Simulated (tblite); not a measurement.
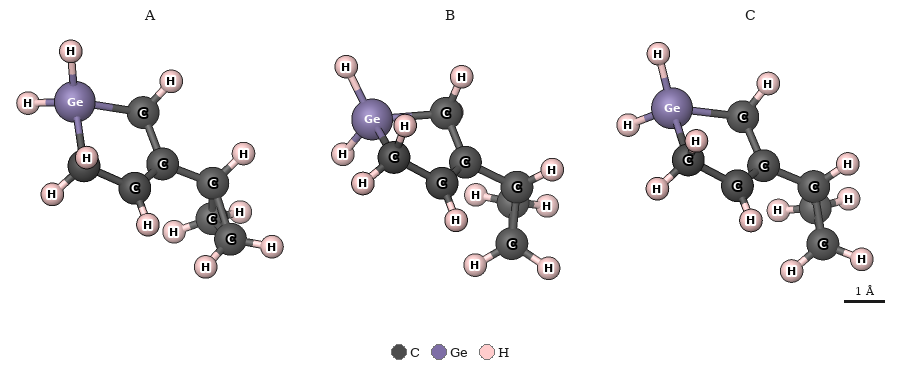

3 geometries from one relaxation of C₇H₁₂Ge, in shuffled order. Style: ball-and-stick. Shown from a free direction.

Method: tblite 0.8.0, GFN2-xTB geometry optimisation, gas phase. 

**Order the frames from highest to lowest energy.**

B, C, A. They are steps 0, 52, 141, at +18.2 kcal/mol, +0.52 kcal/mol relative to the last. The energy falls by 18.2 kcal/mol in 141 geometry steps. The atom that moves furthest after the best rigid fit is an H atom (1.40 Å). Largest moves by element: H 1.40 Å, C 0.56 Å, Ge 0.55 Å. Some distances before and after: C–C 1.566 → 1.483 Å, C–C 1.266 → 1.327 Å, C–H 1.131 → 1.080 Å, C–C 1.469 → 1.510 Å. Among the angles between lasting bonds that change: H–Ge–H 116.1° → 106.4°, Ge–C–H 104.0° → 113.0°, C–C–C 113.9° → 123.0°. Groups turn about C–C by about 35°, C–Ge by about 30°, C–Ge by about 25°. The run took 4.2 s on 1 thread of Intel(R) Xeon(R) Processor @ 2.50GHz, with other jobs on the host.
